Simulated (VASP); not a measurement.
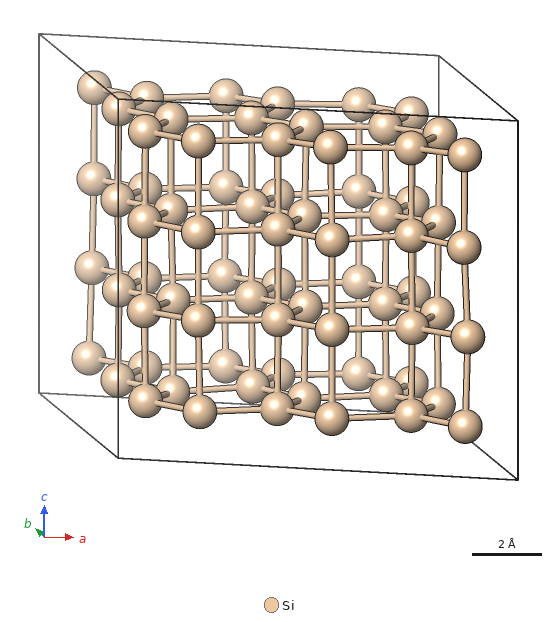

*The starting structure (ball-and-stick view of the cell of the calculation, seen slightly off an axis).*

## Geometry relaxation, with input and output: Si (part 1 of 8)

- system: Si (P1, 72 atoms in the cell)
- method: Kohn-Sham DFT of a periodic cell, PBE, VASP PAW PBE potentials, recommended, no spin polarisation (VASP 6.6.1)

The structure was built on a prototype by a generator; it need not be a known phase. The run did not end well. It belongs to a series of runs on one base structure; here: supercell [3, 3, 4], atoms moved at random by about 0.05 A.

OSZICAR:
```
N       E                     dE             d eps       ncg     rms          rms(c)
DAV:   1     0.757078381254E+03    0.75708E+03   -0.11181E+05  2896   0.133E+03
DAV:   2    -0.290651142700E+03   -0.10477E+04   -0.10168E+04  3480   0.184E+02
DAV:   3    -0.362789427306E+03   -0.72138E+02   -0.69569E+02  3744   0.417E+01
DAV:   4    -0.364857032078E+03   -0.20676E+01   -0.20436E+01  3456   0.827E+00
DAV:   5    -0.364914620007E+03   -0.57588E-01   -0.57540E-01  3627   0.141E+00    0.251E+01
DAV:   6    -0.362419081986E+03    0.24955E+01   -0.14449E+00  3328   0.185E+00    0.150E+01
DAV:   7    -0.361196576476E+03    0.12225E+01   -0.27244E+00  3360   0.254E+00    0.915E-01
DAV:   8    -0.361214068240E+03   -0.17492E-01   -0.12911E-01  3424   0.704E-01    0.713E-01
DAV:   9    -0.361222702090E+03   -0.86339E-02   -0.14219E-02  3360   0.214E-01    0.432E-01
DAV:  10    -0.361229225204E+03   -0.65231E-02   -0.74494E-03  3232   0.151E-01    0.109E-01
DAV:  11    -0.361229943741E+03   -0.71854E-03   -0.78500E-04  3424   0.522E-02    0.614E-02
DAV:  12    -0.361230127778E+03   -0.18404E-03   -0.30014E-04  3232   0.313E-02    0.143E-02
DAV:  13    -0.361230143243E+03   -0.15466E-04   -0.22005E-05  2752   0.889E-03    0.471E-03
DAV:  14    -0.361230146960E+03   -0.37163E-05   -0.41030E-06  1952   0.423E-03
   1 F= -.36123015E+03 E0= -.36121077E+03  d E =-.361230E+03
       N       E                     dE             d eps       ncg     rms          rms(c)
DAV:   1    -0.361696138587E+03   -0.46600E+00   -0.15456E+01  3085   0.690E+00    0.182E+00
DAV:   2    -0.361784537567E+03   -0.88399E-01   -0.10353E+00  3456   0.197E+00    0.641E-01
DAV:   3    -0.361773023013E+03    0.11515E-01   -0.38941E-02  3392   0.420E-01    0.370E-01
DAV:   4    -0.361770571146E+03    0.24519E-02   -0.15996E-02  3456   0.215E-01    0.121E-01
DAV:   5    -0.361770760903E+03   -0.18976E-03   -0.19940E-03  3339   0.848E-02    0.884E-02
DAV:   6    -0.361770790553E+03   -0.29650E-04   -0.89548E-05  3584   0.186E-02    0.432E-02
DAV:   7    -0.361770765327E+03    0.25226E-04   -0.91206E-05  3456   0.168E-02    0.202E-02
DAV:   8    -0.361770766126E+03   -0.79900E-06   -0.12120E-05  1952   0.646E-03
   2 F= -.36177077E+03 E0= -.36174995E+03  d E =-.540619E+00
       N       E                     dE             d eps       ncg     rms          rms(c)
DAV:   1    -0.361775999511E+03   -0.52342E-02   -0.23321E-01  3232   0.845E-01    0.225E-01
DAV:   2    -0.361777313877E+03   -0.13144E-02   -0.15346E-02  3552   0.241E-01    0.757E-02
DAV:   3    -0.361777144874E+03    0.16900E-03   -0.57071E-04  3392   0.507E-02    0.408E-02
DAV:   4    -0.361777113026E+03    0.31848E-04   -0.23694E-04  3456   0.260E-02    0.128E-02
DAV:   5    -0.361777115680E+03   -0.26540E-05   -0.27147E-05  2464   0.101E-02
   3 F= -.36177712E+03 E0= -.36175613E+03  d E =-.546969E+00
       N       E                     dE             d eps       ncg     rms          rms(c)
DAV:   1    -0.361828502628E+03   -0.51390E-01   -0.96473E-01  3148   0.174E+00    0.462E-01
DAV:   2    -0.361832619027E+03   -0.41164E-02   -0.60085E-02  3584   0.484E-01    0.165E-01
DAV:   3    -0.361832013612E+03    0.60541E-03   -0.28428E-03  3424   0.107E-01    0.882E-02
DAV:   4    -0.361831918111E+03    0.95501E-04   -0.72497E-04  3488   0.457E-02    0.368E-02
DAV:   5    -0.361831928579E+03   -0.10468E-04   -0.80611E-05  3296   0.167E-02    0.177E-02
DAV:   6    -0.361831928065E+03    0.51373E-06   -0.60086E-06  1952   0.495E-03
   4 F= -.36183193E+03 E0= -.36181016E+03  d E =-.548124E-01
       N       E                     dE             d eps       ncg     rms          rms(c)
DAV:   1    -0.361852777557E+03   -0.20849E-01   -0.18042E+00  3085   0.239E+00    0.637E-01
DAV:   2    -0.361860499481E+03   -0.77219E-02   -0.11308E-01  3584   0.664E-01    0.227E-01
DAV:   3    -0.361859369461E+03    0.11300E-02   -0.54435E-03  3424   0.148E-01    0.121E-01
DAV:   4    -0.361859189696E+03    0.17977E-03   -0.13579E-03  3488   0.626E-02    0.511E-02
DAV:   5    -0.361859209762E+03   -0.20066E-04   -0.15587E-04  3456   0.231E-02    0.241E-02
DAV:   6    -0.361859209013E+03    0.74822E-06   -0.12210E-05  1952   0.700E-03
   5 F= -.36185921E+03 E0= -.36183642E+03  d E =-.820933E-01
       N       E                     dE             d eps       ncg     rms          rms(c)
DAV:   1    -0.361902448806E+03   -0.43239E-01   -0.68968E-01  3160   0.140E+00    0.342E-01
DAV:   2    -0.361903455976E+03   -0.10072E-02   -0.32860E-02  3488   0.365E-01    0.145E-01
DAV:   3    -0.361902948200E+03    0.50778E-03   -0.21764E-03  3403   0.865E-02    0.709E-02
DAV:   4    -0.361902915171E+03    0.33030E-04   -0.49291E-04  3488   0.363E-02    0.297E-02
DAV:   5    -0.361902923485E+03   -0.83141E-05   -0.40891E-05  2891   0.120E-02
   6 F= -.36190292E+03 E0= -.36187954E+03  d E =-.437145E-01
       N       E                     dE             d eps       ncg     rms          rms(c)
DAV:   1    -0.362033787504E+03   -0.13087E+00   -0.61918E+00  3044   0.419E+00    0.105E+00
DAV:   2    -0.362043826600E+03   -0.10039E-01   -0.30014E-01  3456   0.111E+00    0.440E-01
DAV:   3    -0.362039305560E+03    0.45210E-02   -0.19757E-02  3456   0.263E-01    0.221E-01
DAV:   4    -0.362038904318E+03    0.40124E-03   -0.48010E-03  3424   0.113E-01    0.888E-02
DAV:   5    -0.362038978092E+03   -0.73775E-04   -0.41206E-04  3424   0.376E-02    0.471E-02
DAV:   6    -0.362038985024E+03   -0.69313E-05   -0.25209E-05  2240   0.103E-02
   7 F= -.36203899E+03 E0= -.36201543E+03  d E =-.179776E+00
       N       E                     dE             d eps       ncg     rms          rms(c)
DAV:   1    -0.362245404751E+03   -0.20643E+00   -0.24780E+01  3012   0.841E+00    0.227E+00
DAV:   2    -0.362284906221E+03   -0.39501E-01   -0.13227E+00  3456   0.230E+00    0.896E-01
DAV:   3    -0.362269673840E+03    0.15232E-01   -0.94524E-02  3552   0.601E-01    0.508E-01
DAV:   4    -0.362266438212E+03    0.32356E-02   -0.24764E-02  3360   0.260E-01    0.204E-01
DAV:   5    -0.362266770634E+03   -0.33242E-03   -0.25031E-03  3488   0.916E-02    0.101E-01
DAV:   6    -0.362266845765E+03   -0.75132E-04   -0.14941E-04  3456   0.243E-02    0.422E-02
DAV:   7    -0.362266836548E+03    0.92170E-05   -0.80458E-05  3392   0.163E-02
   8 F= -.36226684E+03 E0= -.36224622E+03  d E =-.407628E+00
       N       E                     dE             d eps       ncg     rms          rms(c)
DAV:   1    -0.361539027713E+03    0.72782E+00   -0.98215E+01  2938   0.170E+01    0.558E+00
DAV:   2    -0.361718975568E+03   -0.17995E+00   -0.58796E+00  3424   0.488E+00    0.189E+00
DAV:   3    -0.361671976338E+03    0.46999E-01   -0.51733E-01  3488   0.141E+00    0.110E+00
DAV:   4    -0.361656930431E+03    0.15046E-01   -0.86215E-02  3296   0.510E-01    0.544E-01
DAV:   5    -0.361657345604E+03   -0.41517E-03   -0.12846E-02  3520   0.199E-01    0.216E-01
DAV:   6    -0.361657690632E+03   -0.34503E-03   -0.11192E-03  3520   0.631E-02    0.829E-02
DAV:   7    -0.361657693345E+03   -0.27131E-05   -0.22878E-04  3712   0.299E-02    0.381E-02
DAV:   8    -0.361657695035E+03   -0.16906E-05   -0.71742E-05  3232   0.152E-02
   9 F= -.36165770E+03 E0= -.36163796E+03  d E =0.201514E+00
       N       E                     dE             d eps       ncg     rms          rms(c)
DAV:   1    -0.362178242211E+03   -0.52055E+00   -0.74734E+01  2959   0.151E+01    0.390E+00
DAV:   2    -0.362346543450E+03   -0.16830E+00   -0.51452E+00  3584   0.427E+00    0.170E+00
DAV:   3    -0.362310721749E+03    0.35822E-01   -0.45778E-01  3488   0.132E+00    0.132E+00
DAV:   4    -0.362297952796E+03    0.12769E-01   -0.67281E-02  3392   0.449E-01    0.801E-01
DAV:   5    -0.362296865729E+03    0.10871E-02   -0.14258E-02  3456   0.201E-01    0.236E-01
DAV:   6    -0.362297070865E+03   -0.20514E-03   -0.24745E-03  3808   0.918E-02    0.787E-02
DAV:   7    -0.362297049175E+03    0.21691E-04   -0.38154E-04  3712   0.385E-02    0.460E-02
DAV:   8    -0.362297042372E+03    0.68029E-05   -0.71145E-05  3328   0.148E-02
  10 F= -.36229704E+03 E0= -.36227737E+03  d E =-.437833E+00
       N       E                     dE             d eps       ncg     rms          rms(c)
DAV:   1    -0.362304758550E+03   -0.77094E-02   -0.19682E+00  2938   0.239E+00    0.645E-01
DAV:   2    -0.362307545439E+03   -0.27869E-02   -0.12272E-01  3552   0.682E-01    0.264E-01
DAV:   3    -0.362306640211E+03    0.90523E-03   -0.11207E-02  3392   0.207E-01    0.164E-01
DAV:   4    -0.362306312482E+03    0.32773E-03   -0.21426E-03  3424   0.794E-02    0.750E-02
DAV:   5    -0.362306335185E+03   -0.22704E-04   -0.31008E-04  3424   0.310E-02    0.294E-02
DAV:   6    -0.362306344957E+03   -0.97722E-05   -0.32991E-05  2400   0.112E-02
  11 F= -.36230634E+03 E0= -.36228775E+03  d E =-.447136E+00
       N       E                     dE             d eps       ncg     rms          rms(c)
DAV:   1    -0.362327506232E+03   -0.21171E-01   -0.19090E-01  3148   0.733E-01    0.197E-01
DAV:   2    -0.362327659194E+03   -0.15296E-03   -0.12332E-02  3552   0.211E-01    0.844E-02
DAV:   3    -0.362327573931E+03    0.85263E-04   -0.12710E-03  3488   0.696E-02    0.553E-02
DAV:   4    -0.362327540512E+03    0.33419E-04   -0.21652E-04  3424   0.253E-02    0.264E-02
DAV:   5    -0.362327544642E+03   -0.41296E-05   -0.37003E-05  2624   0.107E-02
  12 F= -.36232754E+03 E0= -.36230913E+03  d E =-.211997E-01
       N       E                     dE             d eps       ncg     rms          rms(c)
DAV:   1    -0.362376742223E+03   -0.49202E-01   -0.16993E+00  3022   0.220E+00    0.595E-01
DAV:   2    -0.362378149846E+03   -0.14076E-02   -0.10844E-01  3520   0.629E-01    0.252E-01
DAV:   3    -0.362377354905E+03    0.79494E-03   -0.10837E-02  3488   0.204E-01    0.161E-01
DAV:   4    -0.362377022459E+03    0.33245E-03   -0.18850E-03  3424   0.749E-02    0.755E-02
DAV:   5    -0.362377046351E+03   -0.23892E-04   -0.32920E-04  3360   0.312E-02    0.259E-02
DAV:   6    -0.362377055139E+03   -0.87876E-05   -0.34300E-05  2496   0.113E-02
  13 F= -.36237706E+03 E0= -.36235901E+03  d E =-.707102E-01
       N       E                     dE             d eps       ncg     rms          rms(c)
DAV:   1    -0.362381273204E+03   -0.42269E-02   -0.67327E+00  3043   0.442E+00    0.123E+00
DAV:   2    -0.362389002524E+03   -0.77293E-02   -0.42812E-01  3520   0.126E+00    0.502E-01
DAV:   3    -0.362385723830E+03    0.32787E-02   -0.42530E-02  3488   0.404E-01    0.315E-01
DAV:   4    -0.362384370331E+03    0.13535E-02   -0.73167E-03  3328   0.150E-01    0.147E-01
DAV:   5    -0.362384445724E+03   -0.75394E-04   -0.12664E-03  3424   0.613E-02    0.512E-02
DAV:   6    -0.362384474523E+03   -0.28798E-04   -0.11647E-04  3552   0.203E-02    0.270E-02
DAV:   7    -0.362384474813E+03   -0.28998E-06   -0.16496E-05  1952   0.893E-03
  14 F= -.36238447E+03 E0= -.36236747E+03  d E =-.781299E-01
       N       E                     dE             d eps       ncg     rms          rms(c)
DAV:   1    -0.362398231662E+03   -0.13757E-01   -0.16244E+00  3043   0.219E+00    0.572E-01
DAV:   2    -0.362400169859E+03   -0.19382E-02   -0.10874E-01  3520   0.624E-01    0.247E-01
DAV:   3    -0.362399386077E+03    0.78378E-03   -0.10864E-02  3456   0.204E-01    0.168E-01
DAV:   4    -0.362399021921E+03    0.36416E-03   -0.17322E-03  3392   0.733E-02    0.868E-02
DAV:   5    -0.362399014984E+03    0.69375E-05   -0.34808E-04  3424   0.318E-02    0.279E-02
DAV:   6    -0.362399017250E+03   -0.22662E-05   -0.42018E-05  2880   0.123E-02
  15 F= -.36239902E+03 E0= -.36238154E+03  d E =-.926723E-01
```

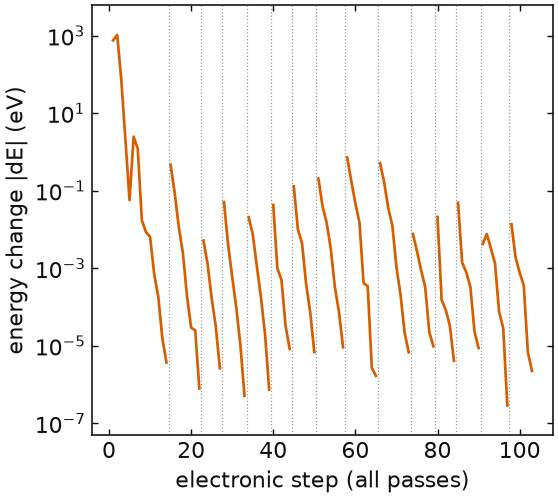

*Convergence of the self-consistent field: energy change |dE| against the electronic step. Each stretch between dotted lines is the SCF of one geometry step of a relaxation.*

The 15 ionic steps take 5 to 14 electronic steps each. The density is held fixed in the first few steps, and dE rises again when its update begins.

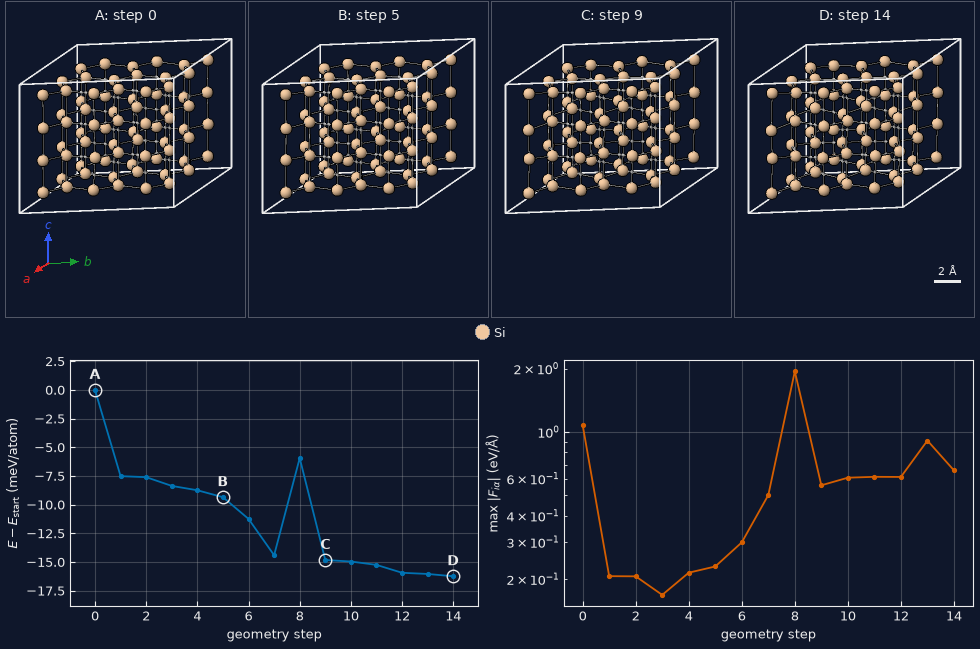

*Frames of the relaxation (ball-and-stick view of the cell of the calculation, seen slightly off an axis) above the curves, on which the letters mark them (steps are counted from 0).*

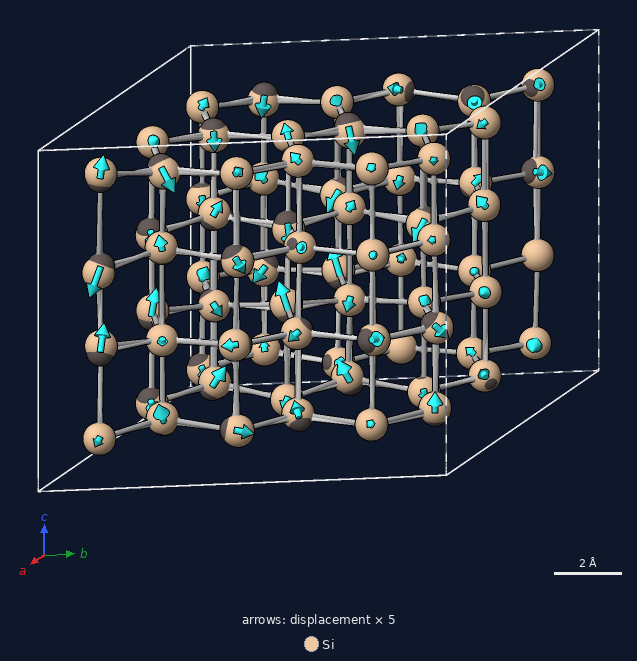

*Start (faint) and end (solid) with the displacements as teal arrows, magnified 5 times (ball-and-stick view of the cell of the calculation, seen slightly off an axis).*

The relaxation stopped without meeting its thresholds, so the last structure isn't shown to be converged. Over 14 geometry steps the energy falls by 16.2 meV per atom. Largest force component: 1.1 eV/Å at the start, 0.66 eV/Å at the end. Si63 moves most: 0.21 Å. The cell stays as it was. Distances before and after: Si62–Si63 2.645 → 2.287 Å, Si54–Si55 2.683 → 2.331 Å, Si63–Si64 2.738 → 3.083 Å, Si17–Si20 2.675 → 2.997 Å. Among the angles that change: Si3–Si63–Si62 89.1° → 98.6°, Si25–Si28–Si64 89.5° → 80.4°, Si26–Si62–Si63 88.4° → 97.5°. The space group stays P1 (No. 1). (Atoms are counted from 1 in the order of the input.)

Parts of OUTCAR:
```
SYSTEM = Si
   PREC = Accurate
   ENCUT = 520
   EDIFF = 1E-5
   ISMEAR = 0
   LREAL = Auto
   LASPH = .TRUE.
   NELM = 80
   ISIF = 2
   GGA = PE
   IBRION = 2
   NSW = 15
   EDIFFG = -0.02

 ion  position               nearest neighbor table
   1  0.113  0.225  0.126-  41 2.31  61 2.39  37 2.43   4 2.65   2 2.66
   2  0.109  0.225  0.376-  62 2.27  42 2.43  38 2.43   3 2.65   1 2.66
   3  0.111  0.224  0.626-  43 2.38  63 2.39  39 2.40   2 2.65   4 2.66
   4  0.112  0.222  0.877-  44 2.37  64 2.39  40 2.40   1 2.65   3 2.66
   5  0.109  0.555  0.124-  65 2.38  45 2.39  41 2.46   8 2.61   6 2.66
   6  0.113  0.556  0.374-  42 2.34  46 2.37  66 2.42   5 2.66   7 2.66
   7  0.109  0.555  0.625-  47 2.35  43 2.35  67 2.36   6 2.66   8 2.69
   8  0.112  0.559  0.878-  48 2.34  68 2.36  44 2.40   5 2.61   7 2.69
   9  0.102  0.884  0.125-  69 2.30  45 2.41  37 2.44  12 2.63  10 2.67
  10  0.110  0.889  0.376-  70 2.34  38 2.37  46 2.38  11 2.64   9 2.67
  11  0.115  0.886  0.624-  47 2.32  39 2.41  71 2.41  10 2.64  12 2.69
  12  0.117  0.891  0.877-  40 2.33  48 2.37  72 2.46   9 2.63  11 2.69
  13  0.441  0.218  0.125-  37 2.30  49 2.39  53 2.43  14 2.63  16 2.68
  14  0.443  0.219  0.373-  38 2.36  50 2.37  54 2.44  13 2.63  15 2.67
  15  0.443  0.220  0.625-  39 2.36  51 2.40  55 2.41  16 2.64  14 2.67
  16  0.445  0.222  0.874-  52 2.36  40 2.39  56 2.44  15 2.64  13 2.68
  17  0.447  0.558  0.126-  53 2.35  57 2.35  41 2.39  18 2.63  20 2.67
  18  0.443  0.558  0.374-  42 2.31  58 2.36  54 2.40  17 2.63  19 2.70
  19  0.445  0.553  0.628-  55 2.32  43 2.41  59 2.44  20 2.62  18 2.70
  20  0.443  0.552  0.874-  56 2.35  44 2.38  60 2.44  19 2.62  17 2.67
  21  0.445  0.890  0.122-  49 2.36  57 2.37  45 2.39  24 2.63  22 2.67
  22  0.442  0.889  0.374-  46 2.38  50 2.38  58 2.41  23 2.62  21 2.67
  23  0.446  0.891  0.620-  59 2.33  51 2.34  47 2.41  22 2.62  24 2.70
  24  0.447  0.892  0.874-  52 2.33  60 2.35  48 2.37  21 2.63  23 2.70
  25  0.777  0.224  0.126-  65 2.28  49 2.36  61 2.42  26 2.60  28 2.70
  26  0.779  0.221  0.371-  50 2.38  62 2.41  66 2.42  25 2.60  27 2.72
  27  0.777  0.221  0.627-  63 2.35  51 2.36  67 2.36  28 2.60  26 2.72
  28  0.776  0.218  0.872-  64 2.36  52 2.39  68 2.40  27 2.60  25 2.70
  29  0.781  0.557  0.123-  69 2.36  65 2.43  53 2.44  30 2.69  32 2.70
  30  0.778  0.557  0.376-  66 2.33  70 2.34  54 2.37  31 2.64  29 2.69
  31  0.780  0.556  0.625-  71 2.35  67 2.39  55 2.42  32 2.59  30 2.64
  32  0.779  0.559  0.869-  56 2.34  72 2.34  68 2.47  31 2.59  29 2.70
  33  0.777  0.889  0.121-  69 2.37  61 2.38  57 2.39  36 2.66  34 2.72
  34  0.778  0.887  0.377-  58 2.38  70 2.42  62 2.43  35 2.67  33 2.72
  35  0.778  0.891  0.628-  63 2.36  71 2.42  59 2.42  36 2.57  34 2.67
  36  0.777  0.886  0.871-  72 2.34  64 2.39  60 2.40  35 2.57  33 2.66
  37  0.226  0.111  0.123-  13 2.30   1 2.43   9 2.44  40 2.61  38 2.70
  38  0.222  0.111  0.377-  14 2.36  10 2.37   2 2.43  39 2.61  37 2.70
  39  0.222  0.111  0.623-  15 2.36   3 2.40  11 2.41  38 2.61  40 2.70
  40  0.222  0.108  0.877-  12 2.33  16 2.39   4 2.40  37 2.61  39 2.70
  41  0.224  0.440  0.118-   1 2.31  17 2.39   5 2.46  44 2.57  42 2.70
  42  0.227  0.452  0.372-  18 2.31   6 2.34   2 2.43  43 2.66  41 2.70
  43  0.220  0.446  0.623-   7 2.35   3 2.38  19 2.41  42 2.66  44 2.70
  44  0.221  0.443  0.877-   4 2.37  20 2.38   8 2.40  41 2.57  43 2.70
  45  0.222  0.779  0.125-  21 2.39   5 2.39   9 2.41  46 2.63  48 2.65
  46  0.220  0.777  0.372-   6 2.37  10 2.38  22 2.38  45 2.63  47 2.65
  47  0.221  0.775  0.622-  11 2.32   7 2.35  23 2.41  46 2.65  48 2.69
  48  0.226  0.778  0.875-   8 2.34  24 2.37  12 2.37  45 2.65  47 2.69
  49  0.556  0.110  0.124-  21 2.36  25 2.36  13 2.39  52 2.60  50 2.63
  50  0.557  0.112  0.372-  14 2.37  26 2.38  22 2.38  49 2.63  51 2.66
  51  0.557  0.109  0.622-  23 2.34  27 2.36  15 2.40  50 2.66  52 2.74
  52  0.553  0.110  0.880-  24 2.33  16 2.36  28 2.39  49 2.60  51 2.74
  53  0.553  0.445  0.119-  17 2.35  13 2.43  29 2.44  56 2.59  54 2.71
  54  0.557  0.447  0.374-  30 2.37  18 2.40  14 2.44  55 2.68  53 2.71
  55  0.554  0.445  0.627-  19 2.32  15 2.41  31 2.42  56 2.64  54 2.68
```

The PBE relaxation behind this (72 atoms in its input) lasted 9.5 min of wall time on one NVIDIA H100 GPU, with one MPI rank of AMD EPYC 7R13 (Zen 3). Command: `mpirun -np 1 vasp_std > vasp.out`. The host was shared with other jobs.
